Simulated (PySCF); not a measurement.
## NMR shielding calculation of C$_{2}$H$_{7}$BF$_{2}$Si$_{2}$

C$_{2}$H$_{7}$BF$_{2}$Si$_{2}$, computed with GIAO PBE0/pcSseg-1 NMR shielding, non-relativistic, gas phase (PySCF 2.14.0).

The geometry comes from this level: GFN2-xTB, normal-mode sample at 300 K. It belongs to a series of runs on one base structure; here: normal-mode sample 1 at 300 K. Figures and captions count atoms from 1; the log counts them from 0 in places.

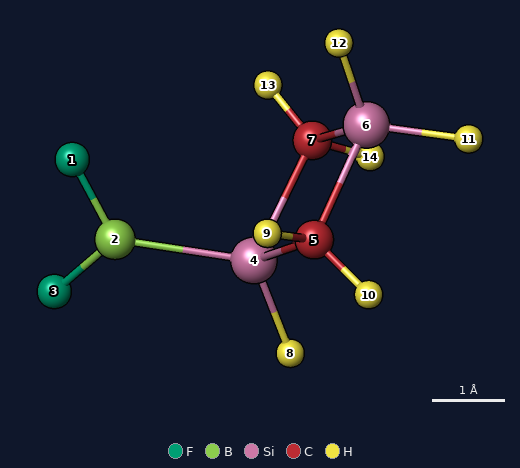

Figure 1. The structure as given in the input (ball-and-stick view, seen at a tilt; atoms are numbered from 1 in the order of the input). Bond lengths as drawn: B–F 1.30 to 1.35 Å, B–Si 1.97 Å, C–H 1.04 to 1.11 Å, C–Si 1.84 to 1.95 Å and H–Si 1.40 to 1.53 Å.

Results in brief:

```json
{"quantity": "outcome", "value": "converged"}
{"quantity": "total energy", "value": "−883.428537 hartree"}
{"quantity": "HOMO", "value": "−7.88 eV"}
{"quantity": "LUMO", "value": "−1.53 eV"}
{"quantity": "dipole moment", "value": "1.53 D"}
{"quantity": "isotropic shielding, F", "value": "186.9 to 202.6 ppm"}
{"quantity": "isotropic shielding, B", "value": "70.1 ppm"}
{"quantity": "isotropic shielding, Si", "value": "377.7 to 386.2 ppm"}
{"quantity": "isotropic shielding, C", "value": "192.4 to 199.5 ppm"}
{"quantity": "isotropic shielding, H", "value": "25.9 to 32.1 ppm"}
{"quantity": "hardware", "value": "1 CPU thread, shared host"}
{"quantity": "wall time", "value": "31 s"}
{"quantity": "peak memory", "value": "0.76 GiB"}
```

Input file:
```
{"job": {"kind": "nmr", "xc": "PBE0", "basis": "pcSseg-1"}, "charge": 0, "multiplicity": 1}
F      2.872217     0.076690    -0.394520
B      2.213770    -0.813334     0.290778
F      3.100570    -1.441858     1.097593
Si     0.278824    -0.785824     0.656522
C     -0.820610    -0.824962    -0.900593
Si    -1.260991     0.959670    -0.772391
C     -0.235158     1.089311     0.799409
H     -0.253714    -1.777417     1.694641
H     -0.329409    -1.084264    -1.866725
H     -1.690393    -1.494348    -0.771088
H     -2.705783     0.967395    -0.623442
H     -0.885071     1.798326    -1.834715
H      0.516275     1.812498     0.784460
H     -0.921381     1.195690     1.668007
```

The first line tells a small driver script what to run in PySCF; the rest is the geometry in Å.

Launched with:
```bash
OMP_NUM_THREADS=1 python <driver script> task.json out
```

Log:
```
coarse grid: 13024 points
cycle   1  E = -883.2620708131  dE =  7.118e-01  |g| = 7.717e-01  |ddm| = 3.461e+00
cycle   2  E = -883.1387843625  dE =  1.233e-01  |g| = 1.120e+00  |ddm| = 1.330e+00
cycle   3  E = -883.3800018726  dE = -2.412e-01  |g| = 4.239e-02  |ddm| = 8.527e-01
cycle   4  E = -883.3802759446  dE = -2.741e-04  |g| = 2.395e-02  |ddm| = 5.720e-02
cycle   5  E = -883.3803864857  dE = -1.105e-04  |g| = 7.051e-03  |ddm| = 2.497e-02
cycle   6  E = -883.3803991999  dE = -1.271e-05  |g| = 1.431e-03  |ddm| = 9.871e-03
cycle   7  E = -883.3803996320  dE = -4.322e-07  |g| = 4.058e-04  |ddm| = 1.731e-03
final grid: 118288 points
cycle   8  E = -883.4285279259  dE = -4.830e-05  |g| = 6.290e-03  |ddm| = 2.054e-02
cycle   9  E = -883.4285209449  dE =  6.981e-06  |g| = 8.181e-03  |ddm| = 1.249e-02
cycle  10  E = -883.4285370395  dE = -1.609e-05  |g| = 5.156e-04  |ddm| = 7.347e-03
cycle  11  E = -883.4285371023  dE = -6.279e-08  |g| = 1.487e-04  |ddm| = 7.860e-04
cycle  12  E = -883.4285371064  dE = -4.079e-09  |g| = 6.552e-05  |ddm| = 1.794e-04
cycle  13  E = -883.4285371071  dE = -7.803e-10  |g| = 1.936e-05  |ddm| = 6.744e-05
```

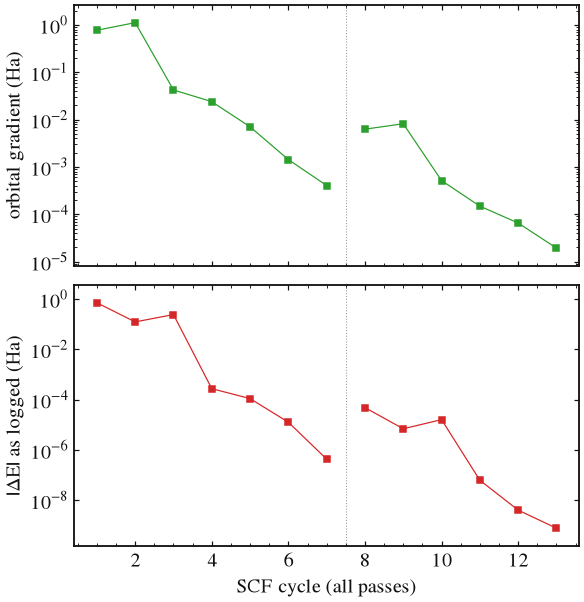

Figure 2. Convergence of the self-consistent field: orbital gradient and size of the energy change against the SCF cycle. The dotted line marks the change from a coarse to the final integration grid. The first 7 cycles use a coarse grid, the final grid takes over at cycle 8, and the field converges after 13 cycles in all.

```
converged SCF energy = -883.4285371071

GIAO shielding tensors (ppm)
atom      isotropic    diamagn.    paramagn.     s11        s22        s33       span
  0 F      202.609     468.503    -265.894      1.364    251.149    355.314    353.950
  1 B       70.094     194.470    -124.376     39.549     83.809     86.923     47.374
  2 F      186.856     466.144    -279.288    -30.370    251.847    339.090    369.461
  3 Si     386.207     881.165    -494.958    346.990    390.054    421.576     74.587
  4 C      199.543     258.714     -59.171    191.101    202.353    205.176     14.075
  5 Si     377.722     881.705    -503.982    330.759    356.540    445.868    115.109
  6 C      192.394     258.654     -66.260    172.303    197.750    207.129     34.826
  7 H       25.934      28.305      -2.372     23.164     23.852     30.784      7.620
  8 H       30.773      30.804      -0.030     27.012     27.735     37.573     10.561
  9 H       30.795      30.812      -0.017     27.147     27.185     38.053     10.906
 10 H       26.697      30.008      -3.311     23.245     24.845     32.002      8.756
 11 H       27.424      30.585      -3.161     24.332     25.331     32.608      8.276
 12 H       32.108      32.994      -0.886     27.963     29.205     39.156     11.193
 13 H       30.128      30.012       0.116     26.775     27.001     36.609      9.834
```

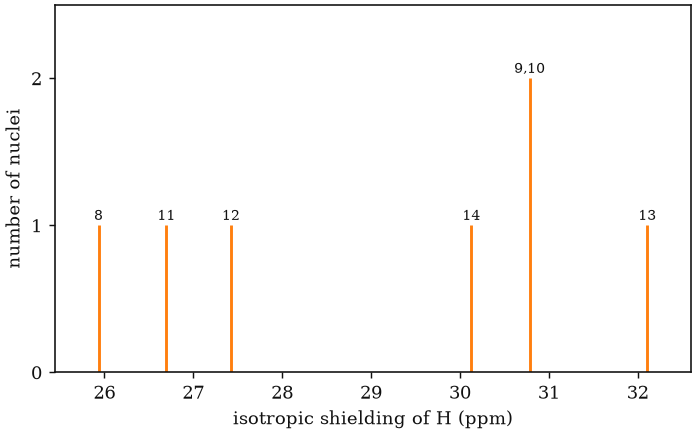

Figure 3. Isotropic shieldings of the hydrogen nuclei in this fixed geometry, labelled by atom number; shielding grows to the right, so chemical shift grows to the left. The least shielded is H8 (25.9 ppm), the most shielded H13 (32.1 ppm).
